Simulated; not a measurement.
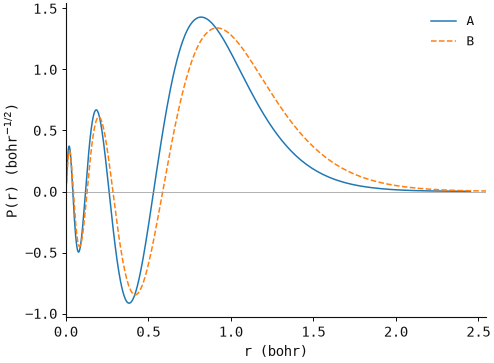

Two nuclei with the same 85 electrons, [Xe] 4f14 5d10 6s2 6p5, were computed: Rg²⁶⁺; Ts³²⁺. The calculation used the in-house radial solver at this level: scalar-relativistic Kohn-Sham, r2SCAN, spin-unpolarised, spherical densities, finite nucleus.

The plot shows P(r) = r R(r) of the 6p orbital in both runs (large components where relativistic).

### Which curve belongs to which run?

A is Ts³²⁺ (⟨r⟩ = 0.806 bohr, eigenvalue −825.4 eV); B is Rg²⁶⁺ (⟨r⟩ = 0.909 bohr, eigenvalue −599.1 eV). The larger nuclear charge pulls the orbital in.

Two timed runs behind this took 0.16 s of wall time each, on one thread (processor not recorded).
